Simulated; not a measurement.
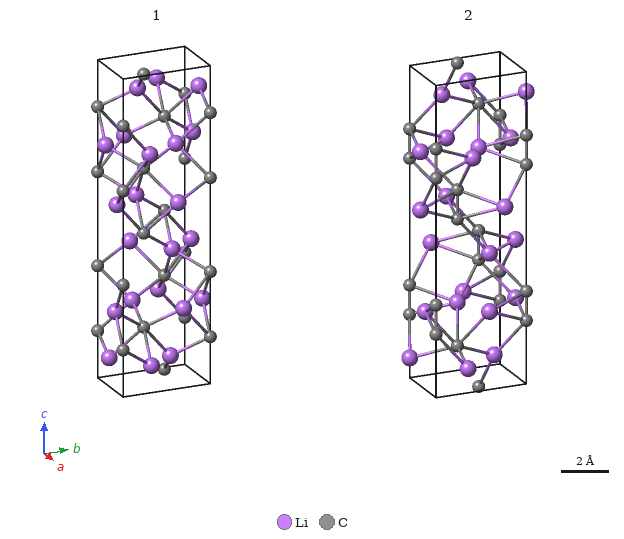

Two geometries of solid Li$_{3}$C$_{2}$ (built on the corundum_167 type) (coarse preliminary run), drawn at one scale. One is the start of a relaxation, the other its converged end. A ball-and-stick model of the conventional cell (3 times the calculation's cell), seen slightly off an axis. Lengths and directions refer to the drawn axes.

These are results of DFT PBE, scalar-relativistic, plane waves, PAW, not measurements. Settings: plane-wave cutoff 420 eV; k-point mesh 6 × 6 × 6; occupations gaussian; smearing width 0.1 eV; no spin polarisation; cell and atoms relaxed; force threshold 0.04 eV/Å; at most 70 steps.

### Which one is relaxed?

Structure 2 is the relaxed one. Case: anti-corundum type (R-3c, No. 167). After 9 accepted moves (10 points after the start) the energy has fallen by 1209 meV per atom. The largest force component goes from 1.5 to 0.025 eV/Å. The pressure goes from 4.42 to 0.10 GPa. At 1 point the geometry stayed and the basis and grid were re-selected for the new cell (energy shift of 1.0 meV per atom at most each time). The largest moves relative to the cell, 0.76 Å, are those of C atoms. By element the largest moves are C 0.76 Å, Li 0.54 Å. The volume changes by +5.3 %, with a = b 5.105 → 5.288 Å (+3.6 %), c 13.937 → 13.682 Å (−1.8 %). Among the contacts that change: C–C 2.848 → 1.284 Å, C–Li 1.989 → 2.292 Å, C–Li 2.115 → 2.249 Å. New bonds form: C–C (2.85 → 1.28 Å). Bond angles that change, for instance: C–Li–C 120.4° → 155.4°, Li–C–Li 79.6° → 112.2°, Li–C–Li 101.2° → 74.5°. The space group stays R-3c (No. 167). Cost: 56 s on 1 thread of Arm Neoverse V2, with other jobs on the host, peak memory 0.39 GiB.
